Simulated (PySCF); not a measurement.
**C2H3AgClN (Ag(NCMe)Cl) at 3 levels**

Wanted: a comparison of 3 runs (HF/STO-3G, HF/3-21G, PBE0/def2-TZVP) of C2H3AgClN (Ag(NCMe)Cl). The job is set up through a Python script.

The calculation is run with PySCF 2.14.0.

## (1) Starting point

The species is C2H3AgClN (8 atoms), meant as a singlet with charge 0. As SMILES, `CC#[N]->[Ag][Cl]`. Geometry: a GFN2-xTB relaxation, a rough one for these elements and not checked as a minimum.

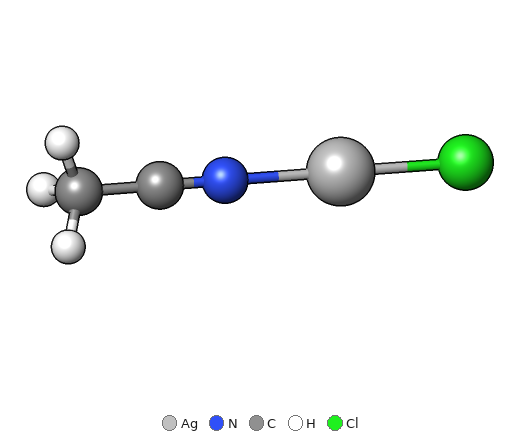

Viewed from a chosen angle; silver light grey, nitrogen blue, carbon grey, hydrogen white, chlorine green.

## (2) Energy and forces at HF/STO-3G (run 1)

calc.py

```python
import pyscf.grad
from pyscf import gto, scf

mol = gto.M(
    atom='''
Ag  -0.007210   0.012820  -2.817830
N   -0.005570   0.005910  -0.784920
C   -0.001440  -0.000610   0.363720
C    0.004360  -0.007700   1.788950
H    0.264970   0.984140   2.158680
H    0.736710  -0.730850   2.147730
H   -0.984230  -0.281980   2.157200
Cl  -0.007590   0.018270  -5.013540
''',
    max_memory=1860,
    verbose=4,
    basis='sto-3g',
)

hf = scf.RHF(mol)
hf.conv_tol = 1e-10
hf.kernel()
if not hf.converged:
    hf = hf.newton().run(hf.mo_coeff, hf.mo_occ)

e_tot = hf.e_tot
print(f'total energy: {e_tot:.8f} hartree')
grad = hf.Gradients().kernel()
hf.analyze()
```

Run with:

```
OMP_NUM_THREADS=1 python calc.py
```

Log:

```text
PySCF version 2.14.0

[... 82 lines left out ...]
Two-electron Coulomb Energy =         2862.200185791312833
[... 12 lines left out ...]
MO #10  energy= -21.6423743864189  occ= 2
[... 10 lines left out ...]
MO #21  energy= -7.64526195246801  occ= 2
[... 10 lines left out ...]
MO #32  energy= -0.65880219296381  occ= 2
[... 10 lines left out ...]
MO #43  energy= -0.181566816874055 occ= 2
[... 10 lines left out ...]
MO #54  energy= 1.27722746687558   occ= 0
[... 65 lines left out ...]
Dipole moment(X, Y, Z, Debye):  0.01800, -0.04338, 11.74171
```

Wall time 13 s (1 thread of Intel Xeon at 2.50GHz (Skylake/Cascade Lake), shared host); peak memory 0.13 GiB.

## (3) Energy and forces at HF/3-21G (run 2)

run.py

```python
from pyscf import gto

molecule = gto.Mole()
molecule.atom = '''
Ag    -0.007210     0.012820    -2.817830
N     -0.005570     0.005910    -0.784920
C     -0.001440    -0.000610     0.363720
C      0.004360    -0.007700     1.788950
H      0.264970     0.984140     2.158680
H      0.736710    -0.730850     2.147730
H     -0.984230    -0.281980     2.157200
Cl    -0.007590     0.018270    -5.013540
'''
molecule.basis = '3-21g'
molecule.spin = 0
molecule.verbose = 3
molecule.max_memory = 1860
molecule.build()

myscf = molecule.RHF()
myscf.conv_tol = 1e-10
myscf.kernel()
if not myscf.converged:
    myscf = myscf.newton().run(myscf.mo_coeff, myscf.mo_occ)

etot = myscf.e_tot
print('Final energy', etot)
grad = myscf.nuc_grad_method().kernel()
dip = myscf.dip_moment()
pop, q = myscf.mulliken_pop()
```

Run with:

```
OMP_NUM_THREADS=1 python run.py
```

Log:

```text
converged SCF energy = -5762.06313536493
Final energy -5762.06313536493
[... 8 lines left out ...]
Dipole moment(X, Y, Z, Debye):  0.02139, -0.04986, 13.84129
[... 91 lines left out ...]
charge of    7Cl =     -0.62586
```

Wall time 12 s (1 thread of Intel Xeon at 2.50GHz (Skylake/Cascade Lake), shared host); peak memory 0.16 GiB.

## (4) Energy and gradient at PBE0/def2-TZVP (core potential) (run 3)

job.py

```python
from pyscf import gto, dft

mol = gto.Mole()
mol.atom = [
    ('Ag', (-0.007210, 0.012820, -2.817830)),
    ('N', (-0.005570, 0.005910, -0.784920)),
    ('C', (-0.001440, -0.000610, 0.363720)),
    ('C', (0.004360, -0.007700, 1.788950)),
    ('H', (0.264970, 0.984140, 2.158680)),
    ('H', (0.736710, -0.730850, 2.147730)),
    ('H', (-0.984230, -0.281980, 2.157200)),
    ('Cl', (-0.007590, 0.018270, -5.013540)),
]
mol.ecp = {'Ag': 'def2-svp'}
mol.spin = 0
mol.max_memory = 1860
mol.basis = 'def2-tzvp'
mol.verbose = 4
mol.build()

ks = dft.RKS(mol)
ks.xc = 'pbe0'
ks.conv_tol = 1e-10
ks.grids.level = 5
ks.kernel()
if not ks.converged:
    ks = ks.newton().run(ks.mo_coeff, ks.mo_occ)

etot = ks.e_tot
print('E(%s) = %.9f' % ('PBE0', etot))
grad = ks.nuc_grad_method().kernel()
dip = ks.dip_moment()
pop, q = ks.mulliken_pop()
```

Run with:

```
OMP_NUM_THREADS=1 python job.py
```

Log:

```text
PySCF version 2.14.0

[... 56 lines left out ...]
WARN: HOMO 0.0643096923012064 == LUMO 0.0643499518191861
[... 28 lines left out ...]
converged SCF energy = -739.761024092881
[... 13 lines left out ...]
Dipole moment(X, Y, Z, Debye):  0.02024, -0.04417, 11.67926
[... 197 lines left out ...]
charge of    7Cl =     -0.50107
```

Run time: 4.5 min. Hardware: 1 thread of Intel Xeon at 2.50GHz (Skylake/Cascade Lake), shared host; peak memory 2.7 GiB.

## (5) Overview of the runs

```csv
run,level,core potential,integration grid,energy (Eh),dipole moment (D),HOMO energy (eV),LUMO energy (eV),wall time
1,HF/STO-3G,–,–,-5731.521264,11.74,-4.94,5.92,13 s
2,HF/3-21G,–,–,-5762.063135,13.84,-9.33,2.08,12 s
3,PBE0/def2-TZVP (core potential),def2-svp,5,-739.761024,11.68,-6.71,-0.87,4.5 min
```

## (6) What came out

| quantity | value |
| --- | --- |
| run 3: total energy | -739.76102 Eh |
| run 3: dipole moment | 11.68 D |
| run 3: HOMO energy | -6.71 eV |
| run 3: LUMO energy | -0.87 eV |
| run 3: HOMO–LUMO gap | 5.84 eV |
| run 3: largest force on an atom | 1.136 eV/Å |

What this shows: The dipole moment (its size) runs from 11.68 D (PBE0/def2-TZVP) to 13.84 D (HF/3-21G). The two ends differ in method and basis and core potential. The HOMO–LUMO gap runs from 5.84 eV (PBE0/def2-TZVP) to 11.41 eV (HF/3-21G). Some runs of one species differ in core potentials or relativity; totals across that change don't compare. In run 1 the basis is minimal, so the values are rough. In runs 1, 2 relativity is left out where basis or elements ask for it. All runs together took 4.9 min, the longest 4.5 min.
